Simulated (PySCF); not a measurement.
C8H12: spin–spin coupling calculation

- system: C8H12
- method: PBE0/3-21G indirect spin-spin coupling, non-relativistic, gas phase (PySCF 2.14.0)

The geometry comes from this level: GFN2-xTB. It belongs to a series of runs on one base structure; here: PBE0/3-21G; aux def2-universal-jkfit. Figures and captions count atoms from 1; the log counts them from 0 in places.

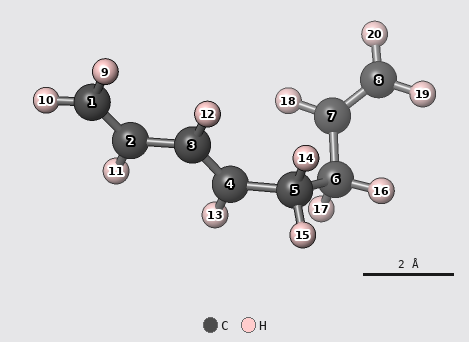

Fig. 1: The structure (ball-and-stick view, seen at a tilt; atoms are numbered from 1 in the order of the input).

## Results in brief

| quantity | value |
| --- | --- |
| outcome | converged |
| total energy | −309.922110 hartree |
| HOMO | −6.33 eV |
| LUMO | −0.28 eV |
| dipole moment | 0.44 D |
| hardware | 1 CPU thread, shared host |
| wall time | 15 s |
| peak memory | 0.64 GiB |

## Notes

Settings chosen away from the usual ones: PBE0/3-21G; aux def2-universal-jkfit.

## The input
```
{"job": {"kind": "j", "xc": "PBE0", "basis": "3-21G", "scf": {"aux": "def2-universal-jkfit"}}, "charge": 0, "multiplicity": 1}
C     -3.402906    -2.059277     0.271611
C     -2.712489    -0.936529     0.102124
C     -1.386417    -0.882699    -0.468719
C     -0.711500     0.250170    -0.657566
C      0.659751     0.345649    -1.236491
C      1.646634     0.989330    -0.246307
C      1.879292     0.102790     0.934629
C      3.058099    -0.375765     1.283922
H     -3.002169    -3.016869    -0.017844
H     -4.389968    -2.063620     0.700758
H     -3.140164     0.012761     0.399357
H     -0.944450    -1.830193    -0.750248
H     -1.160583     1.193786    -0.370555
H      1.022464    -0.645096    -1.517301
H      0.623963     0.965334    -2.138094
H      2.593014     1.188413    -0.752471
H      1.231286     1.943347     0.091909
H      0.991955    -0.151648     1.500173
H      3.952525    -0.136963     0.730846
H      3.186516    -1.019666     2.137229
```

The first line tells a small driver script what to run in PySCF; the rest is the geometry in Å.

Run as:
```bash
OMP_NUM_THREADS=1 python <driver script> task.json out
```

## What the program printed
```
final grid: 154128 points
cycle   1  E = -309.8904038310  dE =  7.721e-01  |g| = 3.363e-01  |ddm| = 4.272e+00
cycle   2  E = -309.9010462741  dE = -1.064e-02  |g| = 2.791e-01  |ddm| = 7.791e-01
cycle   3  E = -309.9218599118  dE = -2.081e-02  |g| = 2.967e-02  |ddm| = 3.454e-01
cycle   4  E = -309.9218188026  dE =  4.111e-05  |g| = 3.226e-02  |ddm| = 6.474e-02
cycle   5  E = -309.9221082829  dE = -2.895e-04  |g| = 2.866e-03  |ddm| = 3.696e-02
cycle   6  E = -309.9221103435  dE = -2.061e-06  |g| = 7.316e-04  |ddm| = 3.936e-03
cycle   7  E = -309.9221104633  dE = -1.198e-07  |g| = 3.271e-04  |ddm| = 1.039e-03
cycle   8  E = -309.9221104910  dE = -2.775e-08  |g| = 5.027e-05  |ddm| = 3.734e-04
cycle   9  E = -309.9221104918  dE = -7.454e-10  |g| = 1.338e-05  |ddm| = 8.751e-05
converged SCF energy = -309.9221104918

Indirect spin-spin couplings (Hz)
  i      j    bonds     total        FC       PSO       DSO        SD
  0 C    1 C    1     62.105    68.487    -6.534     0.153         -
  0 C    2 C    2     -6.027    -5.974    -0.014    -0.038         -
  0 C    3 C    3     11.062    10.686     0.458    -0.081         -
  0 C    4 C    4     -1.408    -1.414     0.053    -0.047         -
  0 C    5 C    5      2.083     2.099     0.019    -0.036         -
  0 C    8 H    1    115.654   114.564     0.400     0.690         -
  0 C    9 H    1    117.089   116.022     0.412     0.654         -
  0 C   10 H    2     -6.392    -4.682    -1.198    -0.512         -
  0 C   11 H    3      4.417     4.664    -0.231    -0.017         -
  0 C   12 H    4     -3.158    -3.091     0.206    -0.273         -
  0 C   14 H    5      3.709     3.845     0.065    -0.201         -
  0 C   16 H    6     -0.200    -0.117     0.057    -0.140         -
  1 C    2 C    1     48.797    50.474    -1.910     0.234         -
  1 C    3 C    2     -5.812    -5.783    -0.015    -0.014         -
  1 C    4 C    3      5.281     5.303     0.030    -0.051         -
  1 C    5 C    4     -1.972    -1.961     0.019    -0.030         -
  1 C    8 H    2     -7.755    -5.891    -1.374    -0.491         -
  1 C    9 H    2     -7.154    -5.369    -1.274    -0.511         -
  1 C   10 H    1    111.815   110.495     0.356     0.964         -
  1 C   11 H    2     -1.076    -0.472    -0.376    -0.227         -
  1 C   12 H    3      7.336     7.390    -0.151     0.096         -
  1 C   13 H    4     -0.525    -0.422     0.078    -0.181         -
  1 C   14 H    4     -3.611    -3.471     0.071    -0.211         -
  2 C    3 C    1     65.018    71.234    -6.433     0.217         -
  2 C    4 C    2     -1.974    -1.688    -0.273    -0.013         -
  2 C    5 C    3      4.613     4.608     0.038    -0.033         -
  2 C    6 C    4     -0.156    -0.177    -0.002     0.022         -
  2 C    8 H    3      8.001     8.106    -0.147     0.041         -
  2 C    9 H    3     10.795    11.179     0.080    -0.463         -
  2 C   10 H    2     -1.149    -0.549    -0.378    -0.221         -
  2 C   11 H    1    112.786   111.366     0.360     1.060         -
  2 C   12 H    2     -5.869    -4.219    -1.308    -0.342         -
  2 C   13 H    3      4.092     4.313    -0.358     0.137         -
  2 C   14 H    3      8.170     8.442     0.033    -0.305         -
  2 C   15 H    4      0.389     0.536     0.145    -0.292         -
  2 C   16 H    4     -0.418    -0.327     0.098    -0.189         -
  2 C   17 H    5      0.360     0.129    -0.045     0.275         -
  3 C    4 C    1     38.508    39.257    -0.985     0.236         -
  3 C    5 C    2     -4.459    -4.358    -0.140     0.039         -
  3 C    6 C    3      0.928     0.907    -0.024     0.045         -
  3 C    8 H    4     -3.393    -3.347     0.203    -0.249         -
  3 C    9 H    4     -2.806    -2.672     0.166    -0.299         -
  3 C   10 H    3      4.582     4.765    -0.258     0.075         -
  3 C   11 H    2     -6.003    -4.359    -1.300    -0.343         -
  3 C   12 H    1    113.040   111.736     0.245     1.059         -
  3 C   13 H    2     -4.464    -4.130    -0.266    -0.067         -
  3 C   14 H    2    -10.107   -10.053    -0.007    -0.048         -
  3 C   15 H    3      6.075     6.290     0.149    -0.364         -
  3 C   16 H    3      3.045     2.948    -0.071     0.168         -
  3 C   17 H    4      0.200    -0.132    -0.036     0.368         -
  4 C    5 C    1     29.350    29.086     0.039     0.225         -
  4 C    6 C    2     -4.007    -3.942    -0.103     0.038         -
  4 C    7 C    3      4.337     4.300     0.082    -0.045         -
  4 C    8 H    5      0.642     0.698     0.051    -0.107         -
  4 C    9 H    5      0.806     0.927     0.084    -0.205         -
  4 C   10 H    4     -0.753    -0.653     0.089    -0.190         -
  4 C   11 H    3      4.888     4.958    -0.152     0.081         -
  4 C   12 H    2      0.286     0.480    -0.035    -0.158         -
  4 C   13 H    1    104.966   103.041     0.907     1.019         -
  4 C   14 H    1    103.248   101.251     1.024     0.973         -
  4 C   15 H    2     -3.199    -3.244     0.118    -0.073         -
  4 C   16 H    2     -5.111    -5.208     0.156    -0.058         -
  4 C   17 H    3      2.164     2.114     0.002     0.048         -
  4 C   18 H    4     -1.619    -1.548     0.052    -0.123         -
  4 C   19 H    4     -1.590    -1.441     0.100    -0.249         -
  5 C    6 C    1     37.346    37.987    -0.870     0.229         -
  5 C    7 C    2     -2.012    -1.721    -0.251    -0.040         -
  5 C    8 H    6     -1.004    -0.942     0.048    -0.110         -
  5 C    9 H    6     -1.059    -0.971     0.060    -0.149         -
  5 C   10 H    5      0.492     0.532     0.047    -0.086         -
  5 C   11 H    4     -1.514    -1.452     0.055    -0.117         -
  5 C   12 H    3      2.451     2.403    -0.011     0.059         -
  5 C   13 H    2     -3.654    -3.735     0.135    -0.054         -
  5 C   14 H    2     -5.399    -5.481     0.148    -0.066         -
  5 C   15 H    1    103.219   101.285     0.951     0.984         -
  5 C   16 H    1    103.234   101.236     1.004     0.994         -
  5 C   17 H    2      0.610     0.774    -0.006    -0.158         -
  5 C   18 H    3      5.692     5.819    -0.144     0.017         -
  5 C   19 H    3      8.552     8.934     0.078    -0.461         -
  6 C    7 C    1     60.944    67.526    -6.740     0.158         -
  6 C   13 H    3      2.248     2.077     0.012     0.158         -
  6 C   14 H    3      5.397     5.609     0.168    -0.380         -
  6 C   15 H    2     -4.445    -4.088    -0.251    -0.107         -
  6 C   16 H    2     -8.157    -8.115     0.015    -0.056         -
  6 C   17 H    1    114.068   112.844     0.215     1.009         -
  6 C   18 H    2     -7.454    -5.523    -1.446    -0.485         -
  6 C   19 H    2     -6.464    -4.596    -1.361    -0.507         -
  7 C   13 H    4     -0.338    -0.334     0.013    -0.018         -
  7 C   14 H    4      0.218     0.375     0.148    -0.305         -
  7 C   15 H    3      4.185     4.481    -0.324     0.029         -
  7 C   16 H    3      6.809     7.144     0.040    -0.375         -
  7 C   17 H    2     -5.438    -3.718    -1.225    -0.494         -
  7 C   18 H    1    113.484   112.310     0.454     0.720         -
  7 C   19 H    1    114.533   113.395     0.456     0.683         -
  8 H    9 H    2     -6.046    -4.196     1.518    -3.368         -
  8 H   10 H    3     11.166    13.799     0.599    -3.233         -
  8 H   11 H    4     -0.328    -1.083    -0.643     1.398         -
  8 H   12 H    5      0.557     1.312     0.415    -1.169         -
  8 H   14 H    6     -2.105    -1.717     0.228    -0.616         -
  8 H   15 H    7     -0.378    -0.048     0.238    -0.568         -
  8 H   16 H    7     -0.280     0.056     0.225    -0.562         -
  8 H   18 H    9     -0.248    -0.025     0.124    -0.346         -
  9 H   10 H    3      8.588     9.380    -0.164    -0.627         -
  9 H   11 H    4     -2.284    -1.124     0.488    -1.649         -
  9 H   12 H    5      0.827     1.353     0.287    -0.813         -
  9 H   13 H    6     -0.524    -0.049     0.266    -0.741         -
  9 H   14 H    6     -2.257    -1.763     0.281    -0.776         -
  9 H   15 H    7     -0.452    -0.033     0.281    -0.700         -
  9 H   16 H    7     -0.254     0.059     0.188    -0.501         -
  9 H   18 H    9     -0.360    -0.026     0.190    -0.524         -
  9 H   19 H    9     -0.228    -0.016     0.108    -0.321         -
 10 H   11 H    3      6.273     8.226     0.905    -2.858         -
 10 H   13 H    5     -0.568     0.053     0.419    -1.040         -
 10 H   14 H    5      0.574     0.958     0.278    -0.662         -
 10 H   15 H    6     -0.401     0.022     0.357    -0.781         -
 10 H   17 H    7      0.221     0.003    -0.121     0.339         -
 10 H   18 H    8     -0.341     0.013     0.232    -0.586         -
 10 H   19 H    8     -0.221     0.008     0.141    -0.370         -
 11 H   12 H    3      9.928    12.356     0.580    -3.008         -
 11 H   13 H    4      0.492    -0.500    -0.904     1.896         -
 11 H   14 H    4     -3.247    -2.615     0.342    -0.974         -
 11 H   15 H    5     -0.445     0.014     0.377    -0.835         -
 11 H   16 H    5     -0.545     0.057     0.459    -1.062         -
 11 H   17 H    6      0.382     0.035    -0.270     0.617         -
 11 H   18 H    7     -0.284    -0.038     0.125    -0.371         -
 12 H   13 H    3      6.569     8.281     0.953    -2.665         -
 12 H   14 H    3      3.881     4.132     0.121    -0.371         -
 12 H   15 H    4     -0.920    -0.205     0.592    -1.307         -
 12 H   16 H    4      0.589    -0.286    -0.651     1.526         -
 12 H   17 H    5      0.323     0.034    -0.184     0.473         -
 12 H   18 H    6     -0.477     0.044     0.368    -0.890         -
 12 H   19 H    6     -0.457     0.021     0.305    -0.783         -
 13 H   14 H    2    -13.542   -12.573     0.910    -1.878         -
 13 H   15 H    3      1.567     1.809     0.097    -0.340         -
 13 H   16 H    3      7.974     9.479     1.113    -2.618         -
 13 H   17 H    4     -0.326    -0.181     0.056    -0.201         -
 13 H   19 H    5     -0.193     0.227     0.164    -0.584         -
 14 H   15 H    3      3.832     3.829    -0.052     0.055         -
 14 H   16 H    3      2.027     2.213     0.181    -0.367         -
 14 H   17 H    4     -1.190    -0.324     0.743    -1.609         -
 14 H   18 H    5     -0.514    -0.118     0.318    -0.714         -
 14 H   19 H    5     -0.651     0.101     0.523    -1.275         -
 15 H   16 H    2    -13.539   -12.566     0.941    -1.914         -
 15 H   17 H    3      6.622     8.379     0.973    -2.731         -
 15 H   18 H    4      0.269    -0.518    -0.807     1.594         -
 15 H   19 H    4     -1.496    -0.313     0.458    -1.641         -
 16 H   17 H    3      3.033     3.298     0.109    -0.374         -
 16 H   18 H    4     -3.207    -2.465     0.345    -1.087         -
 16 H   19 H    4     -3.273    -2.205     0.521    -1.589         -
 17 H   18 H    3     11.156    13.784     0.535    -3.163         -
 17 H   19 H    3      8.376     9.180    -0.258    -0.546         -
 18 H   19 H    2     -5.298    -3.480     1.476    -3.294         -
```

Hardware used: one thread of Intel Xeon Platinum 8488C. The machine was shared with other jobs.
